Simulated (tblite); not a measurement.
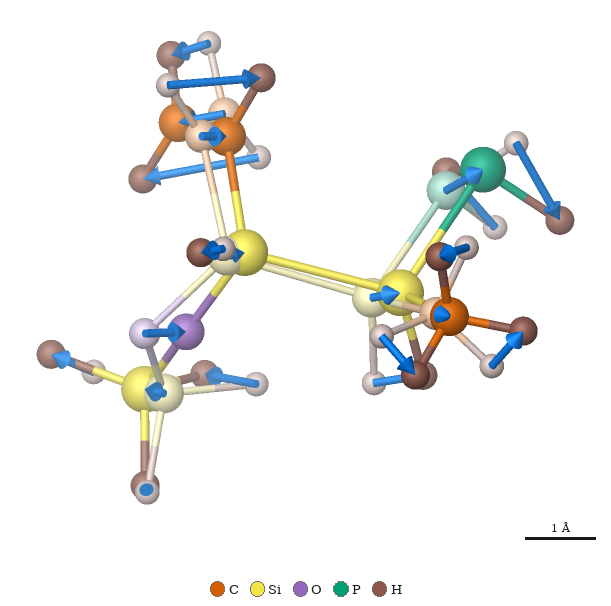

A relaxation of C3H13OPSi3. The starting structure is drawn faded, the final one solid; blue arrows show the displacements, at their true length. The two geometries are superimposed by the best rigid fit.

A ball-and-stick model, seen from a free direction.

Theory: GFN2-xTB geometry optimisation, gas phase (tblite 0.8.0). 

Q: Atoms of which element are displaced furthest, and by how much?

A: Hydrogen: up to 1.70 Å, against 0.93 Å for phosphorus.

Q: What happened in the run?

A: The atom that moves furthest after the best rigid fit is an H atom (1.70 Å). Largest moves by element: H 1.70 Å, P 0.93 Å, O 0.77 Å, C 0.72 Å, Si 0.52 Å. Among the contacts that change: Si–Si 2.866 → 3.187 Å, Si–Si 2.224 → 2.325 Å, O–Si 1.697 → 1.619 Å, H–P 1.457 → 1.384 Å. Among the angles between lasting bonds that change: Si–O–Si 115.5° → 158.2°, Si–P–H 113.0° → 94.8°, Si–P–H 112.8° → 95.5°. Among other motions, groups turn about C–Si by about 80°, O–Si by about 45°, C–Si by about 30°. After 237 geometry steps the energy has fallen by 37.8 kcal/mol. The run took 3.3 s on 1 thread of Intel(R) Xeon(R) 6975P-C, with other jobs on the host.
